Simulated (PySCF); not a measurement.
## What a change does: excited-state calculation on C2H7NOSSi

System: C2H7NOSSi.
Method of the first run: TDDFT PBE0/6-31G*, vertical, gas phase, core orbitals frozen in the response (PySCF 2.14.0).

The geometry comes from this level: PBE0-D3(BJ)/def2-SVP. Text and figures count atoms from 1; the logs count them from 0 in places.

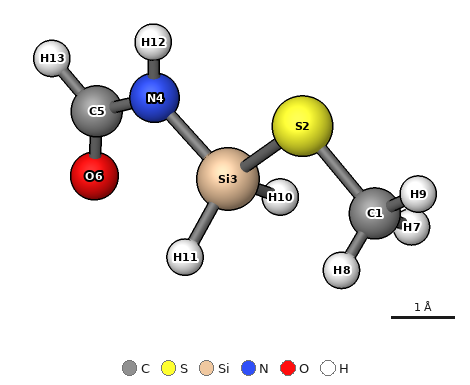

Fig. 1: The structure as given in the input (ball-and-stick view, seen at an oblique angle; atoms are numbered from 1 in the order of the input).

### The input, the first run
```
{"job": {"kind": "uv", "xc": "PBE0", "basis": "6-31G*"}, "charge": 0, "multiplicity": 1}
C     -2.346814    -0.197033     0.571337
S     -0.747901     0.225132     1.336441
Si     0.554801    -0.467321    -0.214806
N      2.156410    -0.089040     0.443276
C      3.237030    -0.416804    -0.313685
O      3.132099    -0.948982    -1.396439
H     -2.433645    -1.278228     0.392174
H     -2.499455     0.351775    -0.368900
H     -3.125565     0.104004     1.284289
H      0.392276    -1.931384    -0.433573
H      0.307014     0.266482    -1.486938
H      2.310585     0.353789     1.342790
H      4.222911    -0.159500     0.140633
```

The first line tells a small driver script what to run in PySCF; the rest is the geometry in Å.

Hardware: 1 CPU thread, shared host.

### Output (the first run)
```
coarse grid: 11912 points
cycle   1  E = -897.5279257843  dE =  6.702e-01  |g| = 8.008e-01  |ddm| = 3.392e+00
cycle   2  E = -897.0117011810  dE =  5.162e-01  |g| = 1.757e+00  |ddm| = 2.616e+00
cycle   3  E = -897.6581004656  dE = -6.464e-01  |g| = 1.983e-01  |ddm| = 2.039e+00
cycle   4  E = -897.6656178591  dE = -7.517e-03  |g| = 9.360e-02  |ddm| = 2.552e-01
cycle   5  E = -897.6674545109  dE = -1.837e-03  |g| = 1.686e-02  |ddm| = 7.398e-02
cycle   6  E = -897.6675262142  dE = -7.170e-05  |g| = 4.772e-03  |ddm| = 2.326e-02
cycle   7  E = -897.6675322837  dE = -6.070e-06  |g| = 1.157e-03  |ddm| = 6.419e-03
final grid: 105896 points
cycle   8  E = -897.5961372628  dE =  3.221e-06  |g| = 1.259e-02  |ddm| = 2.151e-02
cycle   9  E = -897.5960570897  dE =  8.017e-05  |g| = 2.355e-02  |ddm| = 2.822e-02
cycle  10  E = -897.5961705109  dE = -1.134e-04  |g| = 2.736e-03  |ddm| = 1.946e-02
cycle  11  E = -897.5961723187  dE = -1.808e-06  |g| = 1.378e-04  |ddm| = 2.711e-03
cycle  12  E = -897.5961723235  dE = -4.772e-09  |g| = 6.823e-05  |ddm| = 2.434e-04
cycle  13  E = -897.5961723248  dE = -1.274e-09  |g| = 1.856e-05  |ddm| = 9.347e-05
cycle  14  E = -897.5961723249  dE = -9.049e-11  |g| = 5.655e-06  |ddm| = 2.390e-05
converged SCF energy = -897.5961723249

Static polarisability (au): isotropic 67.869, principal 46.322 65.914 91.371

Singlet excitations
state   eV       nm        f      main configurations
  1   5.5799    222.2   0.00348   H->L 0.98
  2   5.7348    216.2   0.00047   H-1->L+1 0.98
  3   6.5338    189.8   0.01123   H->L+1 0.96
  4   6.7714    183.1   0.00547   H->L+2 0.99
  5   6.8158    181.9   0.02033   H-1->L 0.74, H-2->L+1 0.20
  6   6.8701    180.5   0.00024   H-2->L 0.97
  7   7.1313    173.9   0.00090   H->L+3 0.98
  8   7.6588    161.9   0.31425   H-2->L+1 0.38, H-3->L 0.24, H-1->L+2 0.16
  9   7.7111    160.8   0.00319   H-3->L 0.66, H-1->L+2 0.13, H-2->L+1 0.09
 10   7.8195    158.6   0.00147   H-2->L+2 0.94

Triplet excitations (Tamm-Dancoff, eV): 5.1749 5.1861 5.4580 6.1363
```

The input of the second run differs as follows (lines with − go, lines with + come):
```diff
-"basis": "6-31G*"
+"basis": "def2-TZVP"
```

Predict how the results change.

The total energy of the second run is 97.6 kcal/mol lower, which measures the change of settings and not a stability. The HOMO goes from −6.97 to −7.09 eV. The LUMO goes from 0.18 to −0.16 eV. The dipole moment goes from 2.25 to 2.71 D. The lowest excitation goes from 5.58 to 5.35 eV. The strongest computed line goes from 7.66 to 7.32 eV (the strongest in each run, whichever transition that is). The SCF takes 15 iterations against 14. The basis functions go from 106 to 240.

### Output (the second run)
```
coarse grid: 11912 points
cycle   1  E = -897.6220623858  dE =  6.407e-01  |g| = 8.265e-01  |ddm| = 2.694e+00
cycle   2  E = -897.0812831275  dE =  5.408e-01  |g| = 1.824e+00  |ddm| = 2.354e+00
cycle   3  E = -897.7488616387  dE = -6.676e-01  |g| = 2.143e-01  |ddm| = 1.960e+00
cycle   4  E = -897.7566009800  dE = -7.739e-03  |g| = 1.081e-01  |ddm| = 1.878e-01
cycle   5  E = -897.7588655640  dE = -2.265e-03  |g| = 1.866e-02  |ddm| = 5.979e-02
cycle   6  E = -897.7589347807  dE = -6.922e-05  |g| = 6.688e-03  |ddm| = 1.777e-02
cycle   7  E = -897.7589448696  dE = -1.009e-05  |g| = 1.653e-03  |ddm| = 5.631e-03
cycle   8  E = -897.7589455407  dE = -6.711e-07  |g| = 5.612e-04  |ddm| = 1.756e-03
final grid: 105896 points
cycle   9  E = -897.7517483565  dE = -2.772e-05  |g| = 1.206e-02  |ddm| = 3.677e-02
cycle  10  E = -897.7516814791  dE =  6.688e-05  |g| = 2.215e-02  |ddm| = 1.793e-02
cycle  11  E = -897.7517736485  dE = -9.217e-05  |g| = 2.880e-03  |ddm| = 1.323e-02
cycle  12  E = -897.7517752494  dE = -1.601e-06  |g| = 4.040e-04  |ddm| = 2.127e-03
cycle  13  E = -897.7517752924  dE = -4.298e-08  |g| = 1.008e-04  |ddm| = 3.349e-04
cycle  14  E = -897.7517752949  dE = -2.500e-09  |g| = 3.341e-05  |ddm| = 9.401e-05
cycle  15  E = -897.7517752952  dE = -2.829e-10  |g| = 9.514e-06  |ddm| = 3.161e-05
converged SCF energy = -897.7517752952

Static polarisability (au): isotropic 79.398, principal 57.505 75.780 104.908

Singlet excitations
state   eV       nm        f      main configurations
  1   5.3522    231.7   0.00056   H->L 0.97
  2   5.6180    220.7   0.00071   H-1->L+1 0.98
  3   6.2495    198.4   0.01333   H->L+1 0.97
  4   6.5690    188.7   0.00941   H->L+2 0.98
  5   6.7007    185.0   0.00743   H-1->L 0.72, H-2->L+1 0.23
  6   6.7841    182.8   0.00025   H-2->L 0.93
  7   6.8621    180.7   0.00027   H->L+4 0.69, H->L+3 0.20
  8   7.2106    171.9   0.01418   H->L+3 0.71, H->L+5 0.15, H->L+4 0.11
  9   7.3242    169.3   0.09823   H-3->L 0.78
 10   7.3958    167.6   0.00640   H->L+5 0.76, H->L+4 0.16

Triplet excitations (Tamm-Dancoff, eV): 4.9466 5.0805 5.3854 6.0563
```

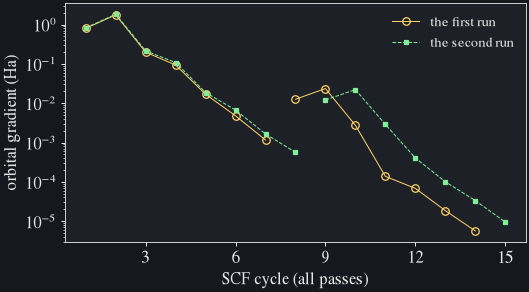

Fig. 2: Convergence of the two runs: orbital gradient against the SCF cycle. A break in a curve parts two SCF passes (coarse and final grid). The first run takes 14 cycles in all, and the second run takes 15.

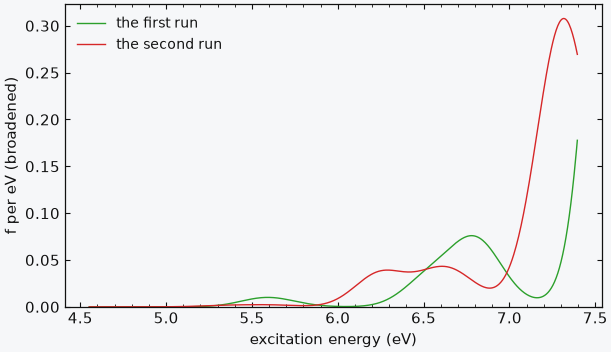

Fig. 3: Absorption of the two runs from their computed states, each broadened by a Gaussian of 0.35 eV full width; the range ends where the shorter list of states ends.

### The two runs side by side

| quantity | the first run | the second run |
| --- | --- | --- |
| outcome | converged | converged |
| total energy (hartree) | −897.596172 | −897.751775 |
| HOMO (eV) | −6.97 | −7.09 |
| LUMO (eV) | 0.18 | −0.16 |
| dipole moment (D) | 2.25 | 2.71 |
| lowest excitation (eV) | 5.58 | 5.35 |
| SCF iterations | 14 | 15 |
| strongest computed line (eV) | 7.66 | 7.32 |
| basis functions | 106 | 240 |
| wall time (shared host) | 11 s | 39 s |
